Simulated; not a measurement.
# Electrostatic potential of AlN (0001), 4 units

A slab of AlN (0001), 4 units between vacuum on both sides (PBE, 12 × 12 k-points in the plane). The curve is the electrostatic potential energy of an electron, averaged over planes parallel to the surface; zero is the valence edge.

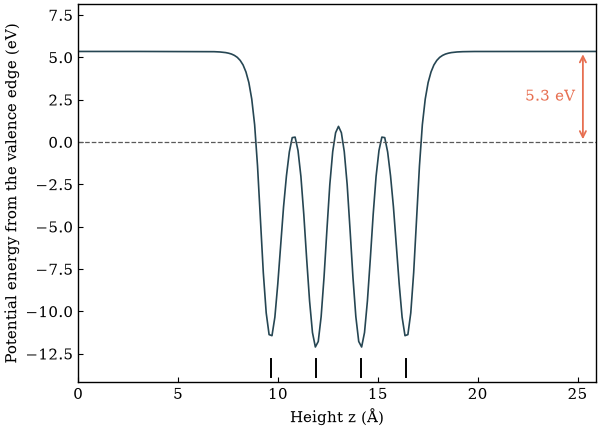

Away from the slab the potential is flat, and its height above the valence edge is the ionisation energy: 5.3 eV on both faces. The ticks at the foot mark the four atomic layers, 6.7 Å from the first to the last. Near the atoms the curve depends on how their cores are smoothed; only its flat parts count here. PBE puts the valence edge too high as a rule, so measured ionisation energies tend to be larger.

Unless a measurement is named, the values are calculated.

Cost of the run (SCF and DOS, PBE, AlN, 8 atoms, k-mesh 12×12×1, cutoff 420 eV): 7.3 s of wall time on 4 threads of Arm Neoverse N1, shared host.
